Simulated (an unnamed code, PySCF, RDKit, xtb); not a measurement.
# CH2BBrF+: from the formula to a structure, part 2 of 2

Task: start from the formula CH2BBrF+ (charge +1), draw up candidate structures, narrow them down in stages, and characterise the one that lies lowest at 298.15 K.

xtb, the unnamed code and PySCF; isolated molecules. Earlier steps stand in the parts before.

## Step 11: The ranking

Energies in kcal/mol from c816a; G adds the thermal terms to the CCSD(T)/def2-TZVP energy. The columns left of the relaxed level are at the tight-binding geometries.

```
label               SMILES     spin  GFN2-xTB  HF/STO-3G  r2SCAN-D4/def2-SVP  PBE0-D3(BJ)/def2-SVP  HF/def2-TZVP  MP2/def2-TZVP  CCSD(T)/def2-TZVP     G  share at equilibrium     T1
c816a  [F][B]1[CH2][Br]1 ‡  singlet       0.0        0.0                 0.0                   0.0           0.0            0.0                0.0   0.0               100.0 %  0.013
c032b            FB[CH+]Br  singlet      23.2       33.6                34.6                  34.5          25.6           35.0               30.7  28.1               < 0.1 %  0.020
c763a             FC[B+]Br  singlet      16.0       36.3                34.6                  32.7          28.6           33.9               32.2  31.8               < 0.1 %  0.013
```

‡ marks the bonded skeleton alone, with all bonds drawn single: no Lewis structure was assigned that passes a check against the bond lengths.

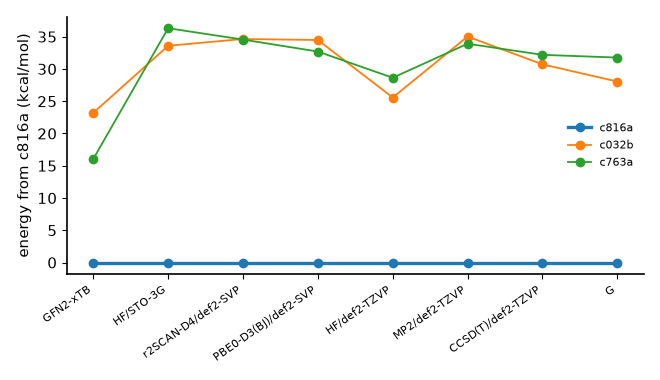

The finalists at each level, measured from c816a.

Lowest found: c816a, `[F][B]1[CH2][Br]1` ‡, a singlet of point group Cs. Bond lengths: C1–B2 1.507 Å, C1–Br3 2.078 Å, B2–Br3 2.004 Å, B2–F4 1.261 Å, C1–H5 1.099 Å, C1–H6 1.099 Å. Angles: C1–B2–Br3 71.0°, C1–B2–F4 155.9°, Br3–B2–F4 133.1°, B2–C1–Br3 65.7°, C1–Br3–B2 43.3°, B2–C1–H5 121.2°, B2–C1–H6 121.2°, Br3–C1–H5 108.6°, Br3–C1–H6 108.6°, H5–C1–H6 115.8°.

```xyz
6

C    -1.6348   -0.1015   -0.4905
B    -1.5507    1.0833   -1.4177
Br    0.2664    0.7216   -0.6544
F    -1.9903    1.9468   -2.2241
H    -1.9763    0.0106    0.5483
H    -1.6052   -1.1305   -0.8760
```

‡ marks the bonded skeleton alone, with all bonds drawn single: no Lewis structure was assigned that passes a check against the bond lengths.

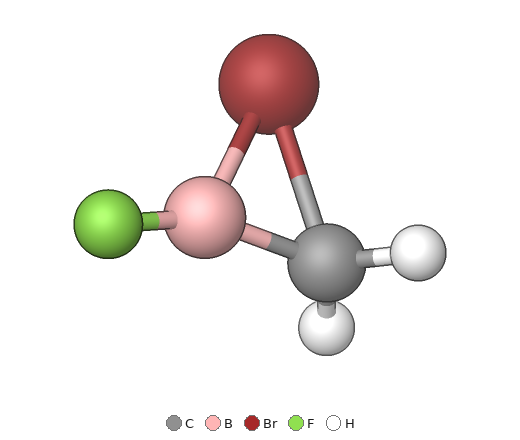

The lowest structure found, seen from a chosen angle (carbon grey, boron pink, bromine red, fluorine green, hydrogen white).

## Step 12: Density, orbitals and dipole (PBE0/def2-TZVPD)

The input, input.yaml:

```yaml
crystal:
  periodic: [false, false, false]
  atoms:
    - symbol: C
      position_ang: [-1.634820, -0.101474, -0.490457]
    - symbol: B
      position_ang: [-1.550724, 1.083258, -1.417689]
    - symbol: Br
      position_ang: [0.266389, 0.721632, -0.654408]
    - symbol: F
      position_ang: [-1.990256, 1.946760, -2.224050]
    - symbol: H
      position_ang: [-1.976347, 0.010646, 0.548349]
    - symbol: H
      position_ang: [-1.605151, -1.130465, -0.875981]
basis:
  gaussian:
    orbitals: def2-TZVPD
total_charge: 1
hamiltonian:
  xc: pbe0
output: {forces: true, orbitals: {seedname: orbitals}}
```

Launch:

```console
$ dft run input.yaml --threads 1 --pin off --max-ram 2610MiB --events-out events.jsonl --progress --plain --runs-dir runs
```

Output (excerpt; [...] marks lines left out):

```text
Warning: RAYON_NUM_THREADS=1 ignored (pool sized by the plan → 1); use --threads N
Functional definition: PBE0
  name "PBE0"
[...]
1110 factors; their error is unknown
[...]
mean field -74490.51803274 eV, -2737.4760462165 hartree, gradient 3.2e-5 eV, S^2 0.000000; 0 other end points of the search recorded, 0 dependent functions left out
[...]
reference -74490.51806462 eV, -2737.4760473881 hartree; 28, 28 occupied and 161, 161 virtual orbitals, 1110 factors
Total energy: -74490.51806462 eV, -2737.4760473881 hartree
Atom 0 at    -1.634820    -0.101474    -0.490457 Å, force    -0.119779    -0.165754     0.101592 eV/Å
Atom 1 at    -1.550724     1.083258    -1.417689 Å, force    -0.097975    -0.022044    -0.007939 eV/Å
Atom 2 at     0.266389     0.721632    -0.654408 Å, force     0.024860    -0.040594     0.039004 eV/Å
Atom 3 at    -1.990256     1.946760    -2.224050 Å, force     0.035050    -0.092483     0.083255 eV/Å
Atom 4 at    -1.976347     0.010646     0.548349 Å, force     0.138510    -0.022774    -0.336616 eV/Å
Atom 5 at    -1.605151    -1.130465    -0.875981 Å, force     0.019334     0.343650     0.120704 eV/Å
Dipole moment:    -0.472060    -0.376702     0.178776 e Å
```

Wall time 18 s (1 thread of AMD EPYC (Zen 3), shared host).

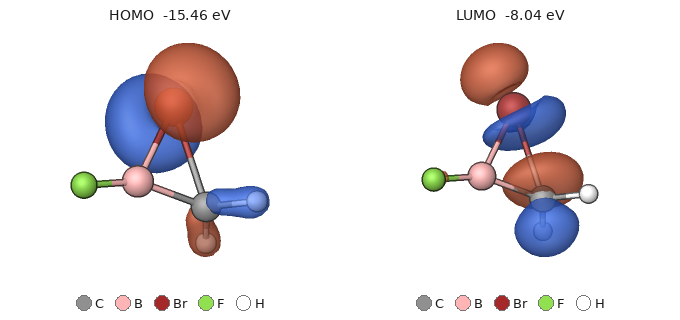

Frontier orbitals of this run, surfaces at ±0.2 Å^-3/2.

## Step 13: Frequencies after a tight-binding relaxation (GFN2-xTB)

The input, start.xyz:

```xyz
6
c816a
C     -1.634820    -0.101474    -0.490457
B     -1.550724     1.083258    -1.417689
Br     0.266389     0.721632    -0.654408
F     -1.990256     1.946760    -2.224050
H     -1.976347     0.010646     0.548349
H     -1.605151    -1.130465    -0.875981
```

Launch:

```console
$ xtb start.xyz --gfn 2 --ohess tight --chrg 1
```

Output (excerpt; [...] marks lines left out):

```text
* xtb version 6.7.1
[...]
          :  # basis functions                  24          :
[...]
          :  # electrons                        22          :
[...]
          :  Hamiltonian                  GFN2-xTB          :
[...]
          :  net charge                          1          :
          :  unpaired electrons                  0          :
[...]
   *** convergence criteria satisfied after 16 iterations ***
[...]
   *** GEOMETRY OPTIMIZATION CONVERGED AFTER 11 ITERATIONS ***
[...]
   *** convergence criteria satisfied after 3 iterations ***
[...]
         ::                     SUMMARY                     ::
         :::::::::::::::::::::::::::::::::::::::::::::::::::::
         :: total energy             -12.719594879173 Eh    ::
         :: gradient norm              0.000008024757 Eh/a0 ::
         :: HOMO-LUMO gap              4.530494977143 eV    ::
         ::.................................................::
         :: SCC energy               -12.807318517316 Eh    ::
         :: -> isotropic ES            0.156402401704 Eh    ::
         :: -> anisotropic ES         -0.000008864229 Eh    ::
         :: -> anisotropic XC         -0.002551578165 Eh    ::
         :: -> dispersion             -0.002227346082 Eh    ::
         :: repulsion energy           0.087723638143 Eh    ::
         :: add. restraining           0.000000000000 Eh    ::
         :: total charge               1.000000000000 e     ::
         :::::::::::::::::::::::::::::::::::::::::::::::::::::
[...]
        11        2.0000           -0.6908681             -18.7995 (HOMO)
        12                         -0.5243749             -14.2690 (LUMO)
[...]
     #   Z          covCN         q      C6AA      α(0)
     1   6 C        3.659    -0.081    22.348     6.784
     2   5 B        2.470     0.488    16.839     7.269
     3  35 Br       1.752     0.230   178.813    21.561
     4   9 F        0.726    -0.039     9.702     3.678
     5   1 H        0.925     0.200     1.097     1.638
     6   1 H        0.925     0.200     1.097     1.638
[...]
          | TOTAL ENERGY              -12.719594879183 Eh   |
          | TOTAL ENTHALPY            -12.682645450754 Eh   |
          | TOTAL FREE ENERGY         -12.716803961744 Eh   |
          | GRADIENT NORM               0.000007741650 Eh/α |
[...]
```

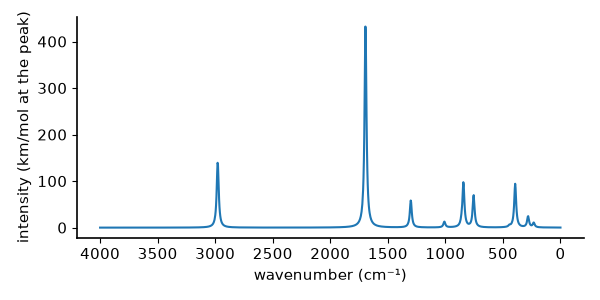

Harmonic infrared spectrum, unscaled, lines broadened by 10 cm⁻¹.

## Step 14: Electronic excitations (TD-B3LYP/def2-SVPD)

An in-house driver calls PySCF's response routines at TD-B3LYP/def2-SVPD; it has no typed input.

Output:

```text
coarse grid: 27936 points
cycle   1  E = -2737.4354873580  dE = -2.588e-01  |g| = 4.811e-01  |ddm| = 3.470e+00
cycle   2  E = -2737.3664873486  dE =  6.900e-02  |g| = 8.240e-01  |ddm| = 1.217e+00
cycle   3  E = -2737.4819547610  dE = -1.155e-01  |g| = 9.862e-02  |ddm| = 6.622e-01
cycle   4  E = -2737.4834892396  dE = -1.534e-03  |g| = 1.581e-02  |ddm| = 1.320e-01
cycle   5  E = -2737.4835328922  dE = -4.365e-05  |g| = 5.737e-03  |ddm| = 2.382e-02
cycle   6  E = -2737.4835410127  dE = -8.120e-06  |g| = 2.305e-03  |ddm| = 1.008e-02
final grid: 57840 points
cycle   7  E = -2737.4834063359  dE =  3.475e-06  |g| = 4.135e-03  |ddm| = 7.497e-03
cycle   8  E = -2737.4833937419  dE =  1.259e-05  |g| = 7.767e-03  |ddm| = 1.380e-02
cycle   9  E = -2737.4834113697  dE = -1.763e-05  |g| = 3.127e-04  |ddm| = 9.065e-03
cycle  10  E = -2737.4834113897  dE = -1.998e-08  |g| = 2.564e-05  |ddm| = 4.260e-04
cycle  11  E = -2737.4834113898  dE = -1.405e-10  |g| = 9.047e-06  |ddm| = 3.145e-05
converged SCF energy = -2737.4834113898

Static polarisability (au): isotropic 39.799, principal 30.160 39.401 49.836

Singlet excitations
state   eV       nm        f      main configurations
  1   5.4795    226.3   0.00015   H->L 0.99
  2   6.0496    204.9   0.00275   H-1->L 0.95
  3   6.4579    192.0   0.00774   H->L+1 0.87
  4   6.6406    186.7   0.00017   H-1->L+1 0.99
  5   7.6058    163.0   0.00153   H-2->L+1 0.99
  6   7.9023    156.9   0.14308   H-2->L 0.65, H-1->L+2 0.25
  7   8.0923    153.2   0.00854   H->L+2 0.98
  8   9.0843    136.5   0.00204   H-3->L 0.97

Triplet excitations (Tamm-Dancoff, eV): 4.9205 5.3902 5.6927
```

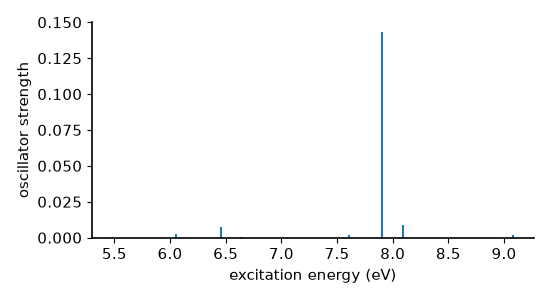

Vertical excitations as sticks.

The roots found:

```
excited state  energy (eV)  strength
            1        5.479    0.0001
            2        6.050    0.0027
            3        6.458    0.0077
            4        6.641    0.0002
            5        7.606    0.0015
            6        7.902    0.1431
            7        8.092    0.0085
            8        9.084    0.0020
```

## Step 15: NMR shieldings (GIAO PBE0/pcSseg-1)

An in-house driver calls PySCF's response routines at GIAO PBE0/pcSseg-1; it has no typed input.

Output:

```text
coarse grid: 27936 points
cycle   1  E = -2737.0532837352  dE = -3.585e-01  |g| = 8.547e-01  |ddm| = 2.373e+00
cycle   2  E = -2737.0064005324  dE =  4.688e-02  |g| = 8.754e-01  |ddm| = 8.670e-01
cycle   3  E = -2737.1014122955  dE = -9.501e-02  |g| = 2.711e-01  |ddm| = 5.455e-01
cycle   4  E = -2737.1116133041  dE = -1.020e-02  |g| = 4.651e-02  |ddm| = 1.290e-01
cycle   5  E = -2737.1118084124  dE = -1.951e-04  |g| = 6.064e-03  |ddm| = 3.089e-02
cycle   6  E = -2737.1118126654  dE = -4.253e-06  |g| = 4.134e-03  |ddm| = 9.194e-03
cycle   7  E = -2737.1118176157  dE = -4.950e-06  |g| = 6.882e-04  |ddm| = 4.062e-03
final grid: 57840 points
cycle   8  E = -2737.1117087976  dE =  9.034e-08  |g| = 9.218e-04  |ddm| = 1.343e-03
cycle   9  E = -2737.1117084814  dE =  3.161e-07  |g| = 1.451e-03  |ddm| = 2.018e-03
cycle  10  E = -2737.1117090156  dE = -5.342e-07  |g| = 1.298e-04  |ddm| = 1.302e-03
cycle  11  E = -2737.1117090195  dE = -3.893e-09  |g| = 1.489e-05  |ddm| = 1.174e-04
cycle  12  E = -2737.1117090195  dE = -2.183e-11  |g| = 5.333e-06  |ddm| = 1.121e-05
converged SCF energy = -2737.1117090195

GIAO shielding tensors (ppm)
atom      isotropic    diamagn.    paramagn.     s11        s22        s33       span
  0 C      138.615     252.970    -114.355     91.407    136.713    187.724     96.317
  1 B       61.532     199.169    -137.637     30.010     66.946     87.639     57.630
  2 Br    2436.225    3124.176    -687.951   1797.500   2421.092   3090.082   1292.582
  3 F      209.220     458.967    -249.747     20.836    185.792    421.033    400.197
  4 H       25.903      26.588      -0.685     20.671     23.756     33.282     12.611
  5 H       25.903      26.337      -0.435     20.671     23.756     33.282     12.611
```

Isotropic shieldings (absolute, not shifts; non-relativistic, which misses 10 ppm and more beside bromine and heavier atoms):

```
atoms  shielding (ppm)
   C1            138.6
   B2             61.5
  Br3           2436.2
   F4            209.2
   H5            25.90
   H6            25.90
```

## Step 16: One electron fewer at the same geometry (PBE0/def2-TZVPD)

The input, input.yaml:

```yaml
basis:
  gaussian: {orbitals: def2-TZVPD}
crystal:
  periodic: [false, false, false]
  atoms:
    - {symbol: C, position_ang: [-1.634820, -0.101474, -0.490457]}
    - {symbol: B, position_ang: [-1.550724, 1.083258, -1.417689]}
    - {symbol: Br, position_ang: [0.266389, 0.721632, -0.654408]}
    - {symbol: F, position_ang: [-1.990256, 1.946760, -2.224050]}
    - {symbol: H, position_ang: [-1.976347, 0.010646, 0.548349]}
    - {symbol: H, position_ang: [-1.605151, -1.130465, -0.875981]}
total_charge: 2
magnetization: {spin_polarized: true, initial_magnetization: 1}
hamiltonian: {xc: pbe0}
```

Launch:

```console
$ dft run input.yaml --threads 1 --pin off --max-ram 2610MiB --events-out events.jsonl --progress --plain --runs-dir runs
```

Output:

```text
Warning: RAYON_NUM_THREADS=1 ignored (pool sized by the plan → 1); use --threads N
Functional definition: PBE0
  name "PBE0"
  parameter a = 0.25
  parameter kappa = 0.804
  parameter beta = 0.06672455060314922
  exchange = (1 - a)*pbe_x(kappa = kappa, mu = beta*pi^2/3) + a*exact_x
  correlation = pbe_c(beta = beta)
1110 factors; their error is unknown
mean field evaluation 1: about -74445.9499 eV, gradient 8.2e1 eV
mean field evaluation 2: about -74326.7015 eV, gradient 1.8e2 eV
mean field evaluation 4: about -74467.8660 eV, gradient 3.1e1 eV
mean field evaluation 8: about -74472.2162 eV, gradient 1.0e-1 eV
mean field evaluation 16: about -74472.5301 eV, gradient 9.2e-4 eV
mean field evaluation 32: about -74472.4066 eV, gradient 6.2e-1 eV
mean field -74472.53009903 eV, -2736.8150018455 hartree, gradient 1.8e-5 eV, S^2 0.755010; 4 other end points of the search recorded, 0 dependent functions left out
reference -74472.53012761 eV, -2736.8150028956 hartree; 28, 27 occupied and 161, 162 virtual orbitals, 1110 factors
Total energy: -74472.53012761 eV, -2736.8150028956 hartree
```

Run time: 54 s. Hardware: 1 thread of AMD EPYC (Zen 3), shared host; peak memory 0.54 GiB.

Difference from the parent: 17.99 eV.

## Step 17: One electron more at the same geometry (PBE0/def2-TZVPD)

The input, input.yaml:

```yaml
crystal:
  periodic: [false, false, false]
  atoms:
    - symbol: C
      position_ang: [-1.634820, -0.101474, -0.490457]
    - symbol: B
      position_ang: [-1.550724, 1.083258, -1.417689]
    - symbol: Br
      position_ang: [0.266389, 0.721632, -0.654408]
    - symbol: F
      position_ang: [-1.990256, 1.946760, -2.224050]
    - symbol: H
      position_ang: [-1.976347, 0.010646, 0.548349]
    - symbol: H
      position_ang: [-1.605151, -1.130465, -0.875981]
basis:
  gaussian: {orbitals: def2-TZVPD}
magnetization: {spin_polarized: true, initial_magnetization: 1}
hamiltonian: {xc: {name: PBE0}}
scf: {lower_state_search: off}
```

Launch:

```console
$ dft run input.yaml --threads 1 --pin off --max-ram 2610MiB --events-out events.jsonl --progress --plain --runs-dir runs
```

Output (excerpt; [...] marks lines left out):

```text
Warning: RAYON_NUM_THREADS=1 ignored (pool sized by the plan → 1); use --threads N
Functional definition: PBE0
  name "PBE0"
[...]
1110 factors; their error is unknown
[...]
mean field -74496.39199733 eV, -2737.6919104337 hartree, gradient 3.9e-6 eV, S^2 0.754716; 0 other end points of the search recorded, 0 dependent functions left out
reference -74496.39205449 eV, -2737.6919125344 hartree; 29, 28 occupied and 160, 161 virtual orbitals, 1110 factors
Total energy: -74496.39205449 eV, -2737.6919125344 hartree
Checks for a lower state left out: stability, starts, cluster_reference, orbital_swaps, neighbouring_geometries, increment
```

It took 21 s on 1 thread of AMD EPYC (Zen 3), shared host.

Parent less the species with the added electron: 5.87 eV.

## Step 18: The triplet at the same geometry (PBE0/def2-TZVPD)

The input, input.yaml:

```yaml
crystal:
  periodic: [false, false, false]
  atoms:
    - {symbol: C, position_ang: [-1.634820, -0.101474, -0.490457]}
    - {symbol: B, position_ang: [-1.550724, 1.083258, -1.417689]}
    - {symbol: Br, position_ang: [0.266389, 0.721632, -0.654408]}
    - {symbol: F, position_ang: [-1.990256, 1.946760, -2.224050]}
    - {symbol: H, position_ang: [-1.976347, 0.010646, 0.548349]}
    - {symbol: H, position_ang: [-1.605151, -1.130465, -0.875981]}
basis:
  gaussian: {orbitals: def2-TZVPD}
total_charge: 1
magnetization: {spin_polarized: true, initial_magnetization: 2}
hamiltonian: {xc: pbe0}
```

Launch:

```console
$ dft run input.yaml --threads 1 --pin off --max-ram 2610MiB --events-out events.jsonl --progress --plain --runs-dir runs
```

Output:

```text
Warning: RAYON_NUM_THREADS=1 ignored (pool sized by the plan → 1); use --threads N
Functional definition: PBE0
  name "PBE0"
  parameter a = 0.25
  parameter kappa = 0.804
  parameter beta = 0.06672455060314922
  exchange = (1 - a)*pbe_x(kappa = kappa, mu = beta*pi^2/3) + a*exact_x
  correlation = pbe_c(beta = beta)
1110 factors; their error is unknown
mean field evaluation 1: about -74469.1575 eV, gradient 6.3e1 eV
mean field evaluation 2: about -74425.6386 eV, gradient 1.0e2 eV
mean field evaluation 4: about -74484.9168 eV, gradient 7.5e0 eV
mean field evaluation 8: about -74485.1281 eV, gradient 9.2e-2 eV
mean field evaluation 16: about -74485.4490 eV, gradient 2.4e-4 eV
mean field evaluation 32: about -74485.0937 eV, gradient 6.1e0 eV
mean field -74485.44902294 eV, -2737.2897635425 hartree, gradient 8.6e-6 eV, S^2 2.007724; 6 other end points of the search recorded, 0 dependent functions left out
reference -74485.44906776 eV, -2737.2897651895 hartree; 29, 27 occupied and 160, 162 virtual orbitals, 1110 factors
Total energy: -74485.44906776 eV, -2737.2897651895 hartree
```

Wall time 1.7 min (1 thread of AMD EPYC (Zen 3), shared host); peak memory 0.78 GiB.

It lies 5.07 eV above the singlet.

## Step 19: Stability of the closed-shell solution (PBE0/def2-SVP)

The input, geometry.xyz:

```xyz
6

C     -1.634820    -0.101474    -0.490457
B     -1.550724     1.083258    -1.417689
Br     0.266389     0.721632    -0.654408
F     -1.990256     1.946760    -2.224050
H     -1.976347     0.010646     0.548349
H     -1.605151    -1.130465    -0.875981
```

The input, calc.py:

```python
from pyscf import gto, dft

mol = gto.M(
    atom='geometry.xyz',
    spin=0,
    verbose=3,
    charge=1,
    basis='def2-svp',
    max_memory=1860,
)

mf = dft.RKS(mol, xc='pbe0')
mf = mf.density_fit(auxbasis='def2-universal-jkfit')
mf.max_cycle = 100
mf.grids.level = 3
mf.kernel()
if not mf.converged:
    mf = mf.newton().run(mf.mo_coeff, mf.mo_occ)

energy = mf.e_tot
print('E(%s) = %.9f' % ('PBE0', energy))
mo_i, mo_e, stable_i, stable_e = mf.stability(internal=True, external=True, return_status=True)
print('stable: internal', stable_i, 'external', stable_e)
```

Launch:

```console
$ OMP_NUM_THREADS=1 python calc.py
```

Output:

```text
converged SCF energy = -2736.97034237465
E(PBE0) = -2736.970342375
<class 'pyscf.df.df_jk.DFRKS'> wavefunction is stable in the internal stability analysis
<class 'pyscf.df.df_jk.DFRKS'> wavefunction is stable in the real -> complex stability analysis
<class 'pyscf.df.df_jk.DFRKS'> wavefunction is stable in the RHF/RKS -> UHF/UKS stability analysis
stable: internal True external True
```

## Step 20: What came out

The summary covers parts 1 to 2.

| quantity | value |
| --- | --- |
| lowest structure found | [F][B]1[CH2][Br]1 ‡, singlet, Cs |
| next finalist | FB[CH+]Br, singlet, 28.1 kcal/mol higher in G |
| share at equilibrium, among the finalists | 100.0 % |
| funnel | 15 starts, 11 minima at GFN2-xTB, 10 screening runs, 3 relaxed, 3 ranked |
| harmonic wavenumbers, lowest and highest (PBE0-D3(BJ)/def2-SVP) | 257 and 3240 cm⁻¹ |
| rotational constants, same geometry | 0.3655, 0.105, 0.08295 cm⁻¹ |
| HOMO energy (PBE0/def2-TZVPD) | -15.46 eV |
| LUMO energy (PBE0/def2-TZVPD) | -8.04 eV |
| HOMO–LUMO gap (PBE0/def2-TZVPD) | 7.41 eV |
| lowest excitation (TD-B3LYP/def2-SVPD) | 5.48 eV (f = 0.000) |
| strongest of the states computed, same level | 7.90 eV (f = 0.143) |
| lowest triplet excitation, same level, Tamm-Dancoff | 4.92 eV |
| vertical ionisation energy | 17.99 eV |
| vertical recombination energy (electron added) | 5.87 eV |
| vertical triplet less singlet | +5.07 eV |

In words: The lowest structure found is `[F][B]1[CH2][Br]1` ‡. Among the finalists first place is clear (28.1 kcal/mol); structures outside the list aren't covered. GFN2-xTB, HF/STO-3G, r2SCAN-D4/def2-SVP, PBE0-D3(BJ)/def2-SVP, HF/def2-TZVP and MP2/def2-TZVP already put its bonding pattern lowest among the structures in one piece. A large T1 diagnostic among the finalists warns that one reference determinant may not suffice. It concerns: the finalist FB[CH+]Br (singlet). The search is not exhaustive (a finite list of starts, one conformer a finalist), so a lower isomer can't be ruled out. Patterns outside the rules of the enumeration were met only by chance.

‡ marks the bonded skeleton alone, with all bonds drawn single: no Lewis structure was assigned that passes a check against the bond lengths.
